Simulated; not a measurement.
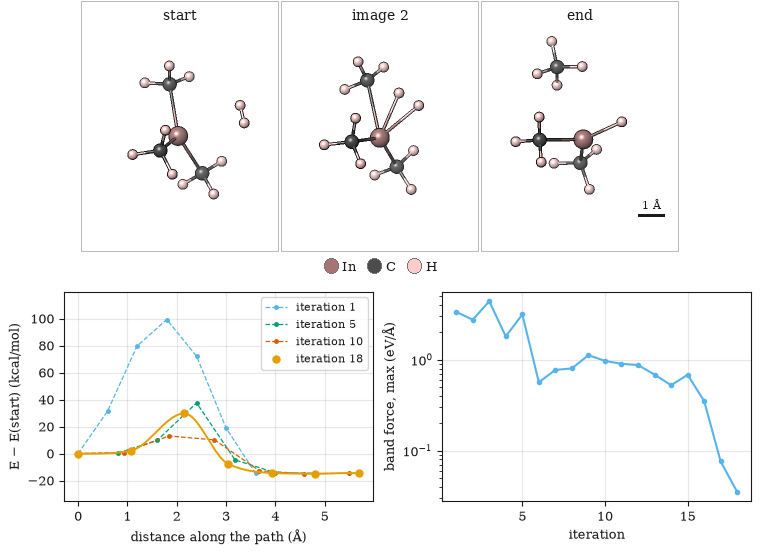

A search for the minimum-energy path of C3H11In, made up at the start of C₃H₉In and H₂ by the nudged elastic band. Images are numbered from 0 (start) to 6 (end). The plot follows the band through its iterations. Style: ball-and-stick. Shown from a free direction.

All numbers below come from an electronic-structure code, RKS PBE0-D4/def2-SVP. Settings: 5 movable images; climbing image.

Q: Judge this run.

A: The run is converged, with reservations. The band converged in 18 iterations. The largest component of the band force went from 3.4 to 0.035 eV/Å. The climbing image converged on the top of the path. Its curvatures weren't checked. The largest force component is 0.39 eV/Å at the start and 0.30 eV/Å at the end; an end with forces this large is no minimum, and the barrier measured from it can be far off. The first iteration put the highest image at 99.4 kcal/mol. Forward barrier 29.8 kcal/mol, backward barrier 44.3 kcal/mol, with image 2 at the top; the reaction energy is −14.5 kcal/mol. Image 5 lies below both ends, at −14.9 kcal/mol, so an end isn't at the bottom of its valley.

Limits of the set-up: the start holds two separate molecules, 2.8 Å apart at their closest, whose relative position is a soft coordinate.

The run took 94 s on 8 threads of Intel Xeon 6975P-C (shared host).
